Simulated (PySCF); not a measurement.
**C8H9 (doublet): density, localisation and related maps**

Input

```
{"job": {"kind": "epr", "basis": "pcH-1"}, "charge": 0, "multiplicity": 2}
C     -2.386588     2.163865     0.024183
C     -1.801096     1.164348    -0.285675
C     -1.077250    -0.034896    -0.587539
C     -1.667825    -1.332888    -0.095668
C     -0.662528    -1.618511     0.719878
C      0.138672    -0.368628     0.427726
C      1.455836    -0.520419    -0.164710
C      2.515361     0.505361    -0.050018
H     -2.909676     3.039719     0.267773
H     -0.761632    -0.047794    -1.632689
H     -2.598312    -1.807757    -0.347708
H     -0.435640    -2.442145     1.372275
H      0.144656     0.351949     1.249181
H      1.628820    -1.357096    -0.823253
H      2.224109     1.293650     0.640766
H      2.733151     0.961138    -1.022247
H      3.452944     0.062133     0.297815
```

Launched as:

```sh
OMP_NUM_THREADS=1 python probes_run.py task.json out
```

Geometry: GFN2-xTB.

Theory: UKS B3LYP, pcH-1 on C H, non-relativistic, mean-field spin-orbit, GIAO in PySCF 2.14.0, density-fitted response routines.

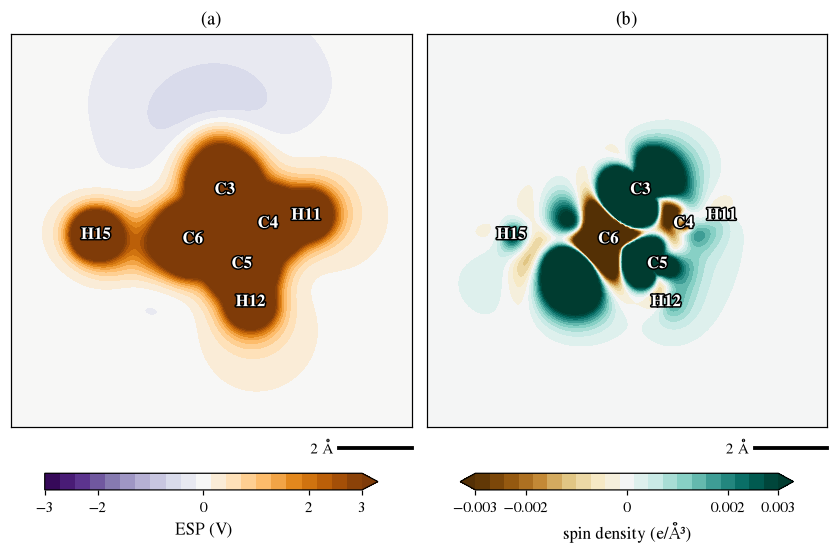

Figure 1. (a) electrostatic potential; (b) spin density on the plane of atoms C6, C5 and H12.

What does the map show?

Answer. The section cuts through C and H sites.
The unpaired spin (1 electron) lies mostly on C7 (about 0.6) and C3 (about 0.1), in electrons by Hirshfeld's partition.
In this plane, outside the dense part of the molecule, the potential is most negative (−0.6 V) near C2, which lies off the plane.

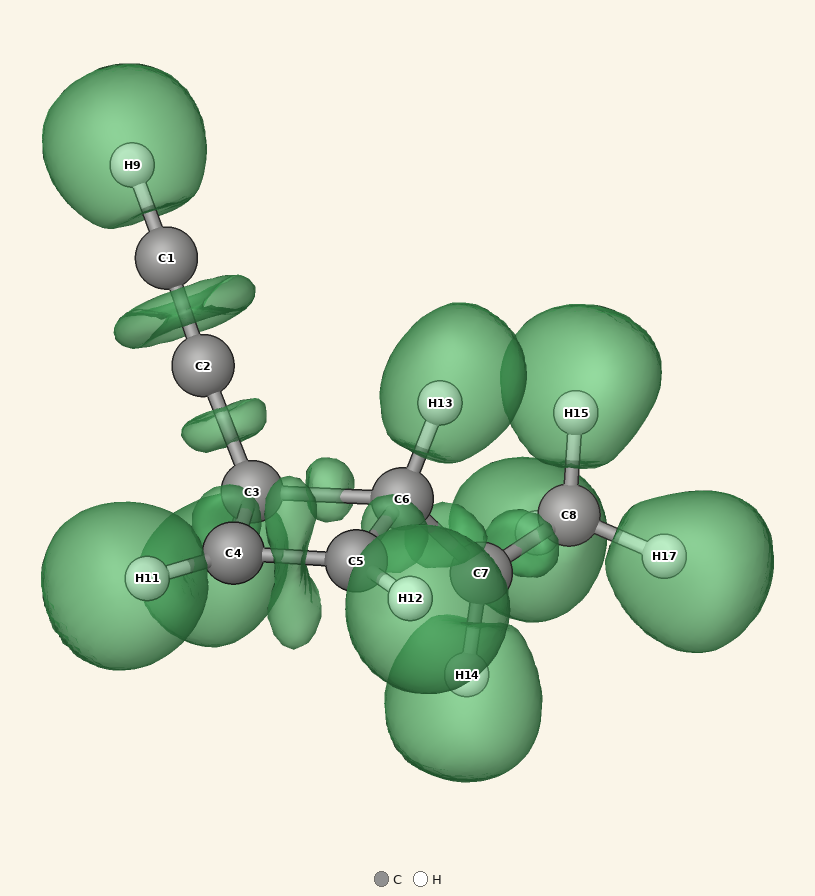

Figure 2. Isosurface of the ELF at 0.85 (green), seen at an oblique angle. Core shells and regions of very low density are left out.

What do the ELF domains correspond to?

Answer. The surface consists of eight regions between bonded C–C atoms (shared pairs) and nine regions around hydrogen nuclei. Along the contacts the grid gives the following. C–C (1.20 Å): the ELF peaks at about 0.85 between the atoms: a multiple bond. C–H (1.05 Å): the ELF climbs to about 1 towards the hydrogen, as it does in any bond to H; a covalent bond by its length.

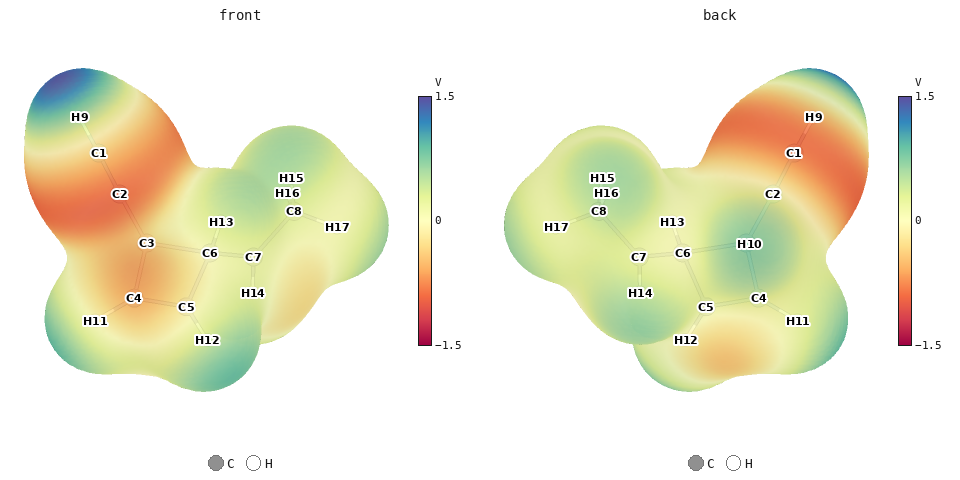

Figure 3. The electrostatic potential painted on the density surface at 0.002 e/bohr³, seen from the front and from behind; red is negative and blue positive.

Where is the surface potential most negative and most positive?

Answer. The most negative region (about −0.9 V) lies over C1 and C2, the most positive (about +1.4 V) over H9.

Run time: the PySCF run behind this (17 atoms in its input) took 69 s on one thread of Arm Neoverse V2, with a peak memory of 1 GiB. The host was shared with other jobs, which can slow a run.
